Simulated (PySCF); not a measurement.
System: CH3···F3Si (SMILES F[Si](F)F.[CH3+]) (charge +1, doublet).

Input

```
{"job": {"kind": "sp", "xc": "wB97X", "basis": "ma-def2-TZVP", "d3": "d3bj", "grid": 2}, "charge": 1, "multiplicity": 2}
C      1.121583     0.021013    -0.056704
Si    -0.994640    -0.009801     0.027292
F     -1.325684    -0.962457    -1.169753
F     -1.310099     1.509938    -0.174768
F     -1.229361    -0.584249     1.464082
H      1.270983    -1.046250     0.175473
H      1.294278     0.761348     0.740653
H      1.216105     0.349669    -1.104313
```

Launched as:

```sh
OMP_NUM_THREADS=1 python redox_run.py task.json out
```

Geometry: PBE0-D3(BJ)/def2-SVP.

Level of theory: PySCF 2.14.0, density-fitted response routines, DFT single point, gas phase, functional wB97X.

Question: What will maps of the electron density, electron localisation function and spin density show?

Answer: Si–F (1.57 Å): ρ is about 1.3 e/Å³ halfway; the ELF peaks at about 0.85 in the valence shell of F, 0.6 Å from its nucleus, and is about 0.50 at the midpoint.
The unpaired spin (1 electron) lies mostly on C1 (about 0.6) and Si2 (about 0.2), in electrons by Hirshfeld's partition.

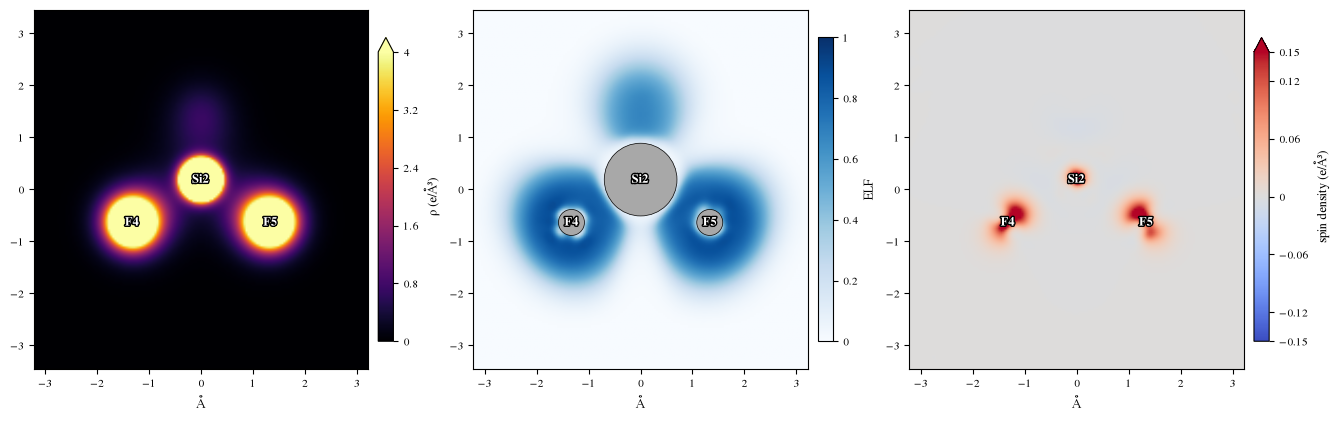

Computed electron density, electron localisation function and spin density on the plane of atoms F4, Si2 and F5, in this order. Grey discs cover the atomic cores in the ELF map. 

The PySCF run behind this (8 atoms in its input) needed 29 s of wall time on one thread of Arm Neoverse N1, with a peak memory of 0.74 GiB. The host was shared with other jobs, which can slow a run.
